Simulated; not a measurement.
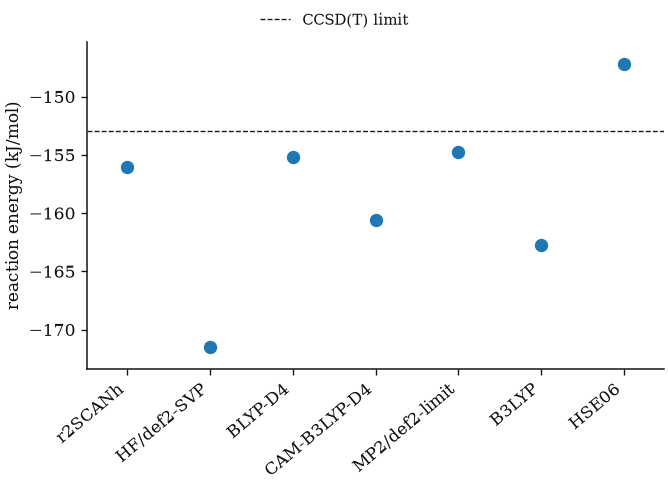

Electronic reaction energy of C₄H₁₁Al (CC(C)[CH2][AlH2]) + B₂H₄O (BBO) → AlB₂H₅O (BB[O][AlH2]) + C₄H₁₀ (CC(C)C) (SMILES in brackets) at several levels (functionals in def2-TZVPP unless a basis is named), isolated molecules at PBE0-D4 triple-zeta geometries, minima by their frequencies, no zero-point or thermal terms. The line is frozen-core CCSD(T) at the basis limit (MP2 extrapolated from triple and quadruple zeta, plus CCSD(T) less MP2 in a smaller set). No dispersion term is added to r2SCANh, B3LYP and HSE06. The distance of HF/def2-SVP to the limit includes basis error.

> What range do the values span, the line included?

From −171.5 kJ/mol (HF/def2-SVP) to −147.2 kJ/mol (HSE06).

> Which level comes closest to the line (CCSD(T) limit), and which misses most?

Closest MP2/def2-limit (−154.7 kJ/mol), against −153.0 kJ/mol; farthest HF/def2-SVP (−171.5 kJ/mol).

Note: one conformer of each flexible molecule.
